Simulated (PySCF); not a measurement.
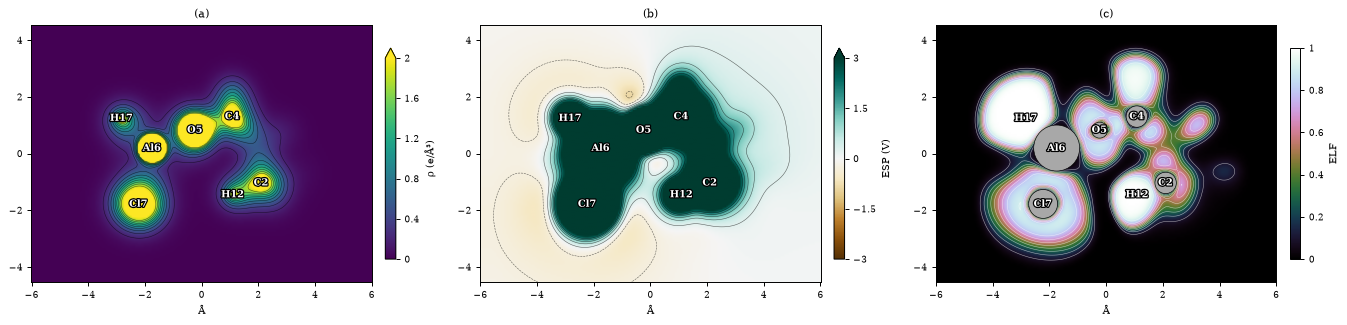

Figure 1: C4H10AlClO. (a) electron density; (b) electrostatic potential; (c) electron localisation function on the plane of atoms O5, Al6 and H17. Grey discs cover the atomic cores in the ELF map.

Geometry: GFN2-xTB.

Method: PBE0/pcSseg-1, SCF density, gas phase, non-relativistic (PySCF).

```xyz
17

C    -1.7024   -1.2126    0.6875
C    -0.7940   -0.7786   -0.4568
C    -0.6298    0.7380   -0.5557
C     0.1174    1.3509    0.6303
O     1.4141    0.8419    0.7460
Al    2.9204    0.1933    0.8095
Cl    3.4354   -1.7002    0.2929
H    -1.2580   -0.9738    1.6506
H    -2.6693   -0.7174    0.6185
H    -1.8634   -2.2876    0.6505
H    -1.2092   -1.1408   -1.3999
H     0.1924   -1.2340   -0.3312
H    -0.0713    0.9750   -1.4647
H    -1.6100    1.2145   -0.6211
H    -0.4232    1.1523    1.5616
H     0.1782    2.4377    0.4953
H     3.9655    1.1534    1.3261
```

Read the bonding off the picture.

Answer. Atoms in the plane: C, O, Al, Cl and H. C–O (1.40 Å): ρ at the midpoint is about 2 e/Å³, with its minimum of 1.7 e/Å³ about 0.5 Å from C; the ELF peaks at about 0.90 between the atoms; a polar covalent bond. Al–O (1.64 Å): the density is about 0.88 e/Å³ at the midpoint; the ELF peaks at about 0.80 in the valence shell of O, 0.6 Å from its nucleus, and is about 0.35 at the midpoint. Al–Cl (2.03 Å): the density is about 0.83 e/Å³ at the midpoint; the ELF peaks at about 0.85 in the valence shell of Cl, 0.9 Å from its nucleus, and is about 0.80 at the midpoint. C–H (1.09 Å): the density is about 2 e/Å³ at the midpoint; the ELF climbs to about 1 towards the hydrogen, as it does in any bond to H: an ordinary covalent bond to hydrogen. Al–H (1.51 Å): ρ at the midpoint is about 0.63 e/Å³; the ELF climbs to about 1 towards the hydrogen. The ELF also peaks beside Cl7 and O5, away from the bonds: lone-pair regions. Outside the dense part of the molecule the potential is most negative (−0.9 V) near O5.

Timing: the PBE0/pcSseg-1 NMR shielding run behind this (17 atoms in its input) needed 60 s on one thread of Arm Neoverse N1, with a peak memory of 0.83 GiB. The host was shared, so the time is rough.
